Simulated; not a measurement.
## Electronic structure of CH6Al2O2S in real space

```yaml
atoms:
  - { symbol: O, position_ang: [-1.3912, -0.5942, -2.4887] }
  - { symbol: Al, position_ang: [-0.4068, -0.3480, -1.1117] }
  - { symbol: S, position_ang: [0.7360, 1.6883, -0.8904] }
  - { symbol: C, position_ang: [-0.0113, -1.4667, 0.3982] }
  - { symbol: O, position_ang: [-0.9676, -0.3264, 0.7152] }
  - { symbol: Al, position_ang: [-0.2847, 1.2590, 1.3526] }
  - { symbol: H, position_ang: [-1.7486, 0.1010, -3.0611] }
  - { symbol: H, position_ang: [1.9354, 1.0861, -0.6452] }
  - { symbol: H, position_ang: [-0.5440, -2.4230, 0.5590] }
  - { symbol: H, position_ang: [0.8984, -1.4150, 1.0305] }
  - { symbol: H, position_ang: [-1.4470, 2.3459, 1.4519] }
  - { symbol: H, position_ang: [0.9342, 1.0447, 2.3646] }
```

The calculation used an electronic-structure code, RKS PBE-D4/def2-SVP.

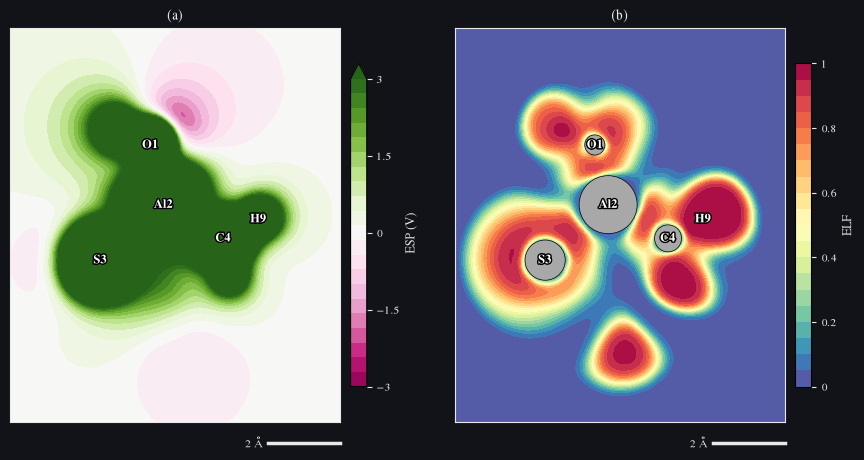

Figure 1. (a) electrostatic potential; (b) electron localisation function on the plane of atoms O1, Al2 and S3. Grey discs cover the atomic cores in the ELF map.

### What does the map show?

The plane passes through O, Al, S, C and H nuclei.
Al–O (1.71 Å): the ELF peaks at about 0.90 in the valence shell of O, 0.6 Å from its nucleus, and is about 0.35 at the midpoint.
C–Al (1.92 Å): the ELF peaks at about 0.90 between the atoms: a shared but strongly polarised pair.
Al–S (2.35 Å): the ELF peaks at about 0.90 in the valence shell of S, 1.0 Å from its nucleus, and is about 0.90 at the midpoint.
The ELF also peaks beside S3 and O1, away from the bonds: lone-pair regions.
In this plane, outside the dense part of the molecule, the potential is most negative (−1.9 V) near O1.

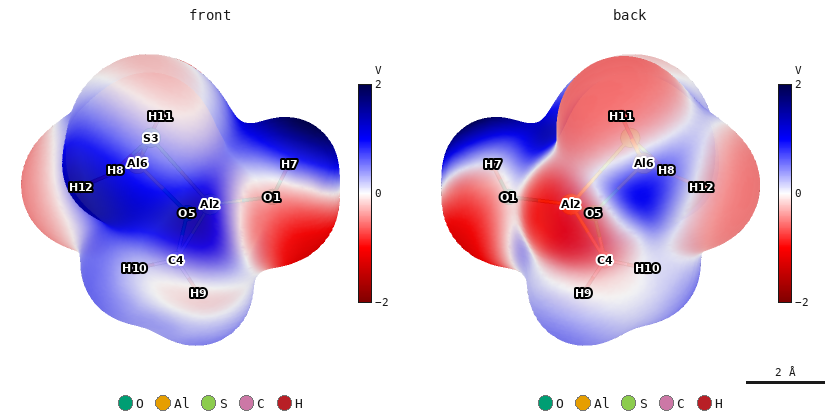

Figure 2. The molecular electrostatic potential painted on the density surface at 0.001 e/bohr³, seen from the front and from behind; red is negative and blue positive.

### Describe the electrostatic potential map.

The most negative region (about −1.2 V) lies over O1, the most positive (about +1.9 V) over H7. O1 is a likely acceptor of a hydrogen bond.

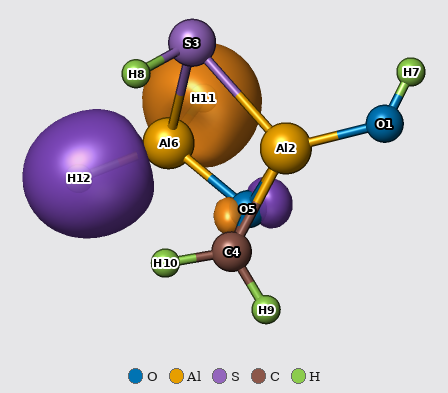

Figure 3. The HOMO−1 at ±0.15 Å⁻³ᐟ² (orange and purple are the two phases), seen at a tilt.

### What is the character of this orbital?

By Hirshfeld shares it lies mainly on Al6 (about 30 %), H12 (about 30 %) and H11 (about 25 %). Its energy is −6.91 eV.

Time and hardware: the PBE-D4/def2-SVP relaxation behind this (12 atoms in its input) took 86 s of wall time on 2 threads of AMD EPYC 9R14 (Zen 4), with a peak memory of 0.19 GiB. Launch command: `dft run input.yaml --threads 2 --pin off --max-ram 3072MiB --backend cpu --events-out ev --progress --plain --runs-dir out`. The host was shared, so the time is rough. The program was a development build.
